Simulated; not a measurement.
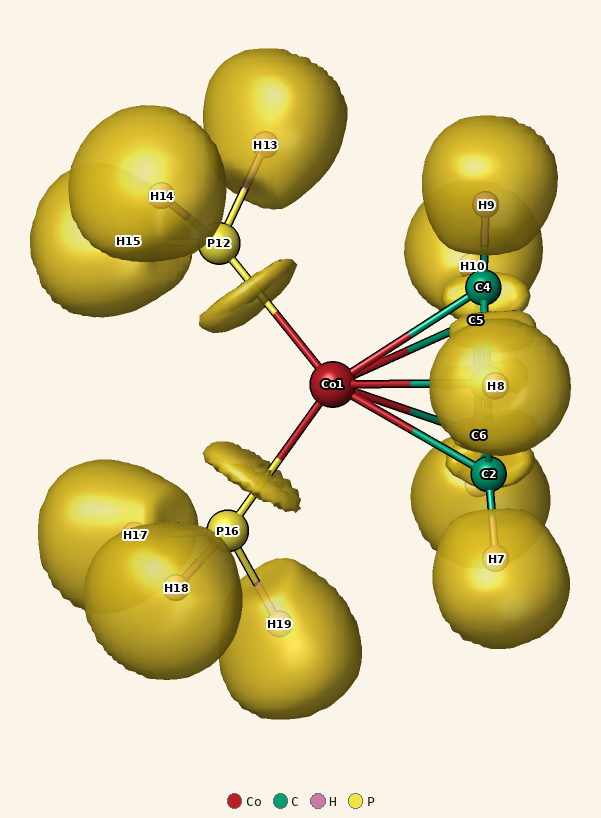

C₅H₁₁CoP₂ (CoCp(PH3)2) (triplet). Isosurface of the electron localisation function at 0.85 (yellow), seen across its widest extent. Only the valence region is drawn (cores and ρ < 0.01 e/Å³ removed).

Geometry: PBE0-D4/def2-SVP.

Level of theory: UKS PBE0-D4/def2-TZVP.

```xyz
19

Co   -0.0108    0.2847   -0.2650
C    -1.1808    0.2441    1.6304
C    -0.0781    1.1370    1.7362
C     1.1236    0.3798    1.6488
C     0.7604   -0.9757    1.4232
C    -0.6578   -1.0592    1.4112
H    -2.2337    0.5138    1.7092
H    -0.1429    2.2089    1.9262
H     2.1362    0.7708    1.7448
H     1.4471   -1.8153    1.3161
H    -1.2394   -1.9735    1.2938
P     1.7809    0.1636   -1.6284
H     2.9934   -0.3235   -1.0629
H     2.3663    1.3273   -2.2196
H     1.8652   -0.6089   -2.8294
P    -1.7679   -0.0023   -1.6489
H    -1.7650   -0.7452   -2.8716
H    -2.4749    1.1074   -2.2105
H    -2.9216   -0.6339   -1.1037
```

Identify the bonds, lone pairs and shells in this picture.

The surface consists of five regions between bonded C–C atoms (shared pairs), eleven regions around hydrogen nuclei and two lobes of the valence shell of P pointing towards Co (polar bonds).

Values along some short contacts:
C–C (1.42 Å): the ELF peaks at about 0.95 between the atoms; localised, covalent bonding. C–Co (2.18 Å): the ELF peaks at about 0.70 in the valence shell of C, 0.7 Å from its nucleus, and is about 0.20 at the midpoint.

Time and hardware: the PBE0-D4/def2-TZVP single point behind this (19 atoms in its input) needed 50 s (wall time) on 4 threads of Arm Neoverse V1. Launch command: `dft run in.yaml --threads 4 --pin off --events-out ev --progress --plain --max-ram 4787MiB`. The host was shared, so the time is rough. The program was a development build.
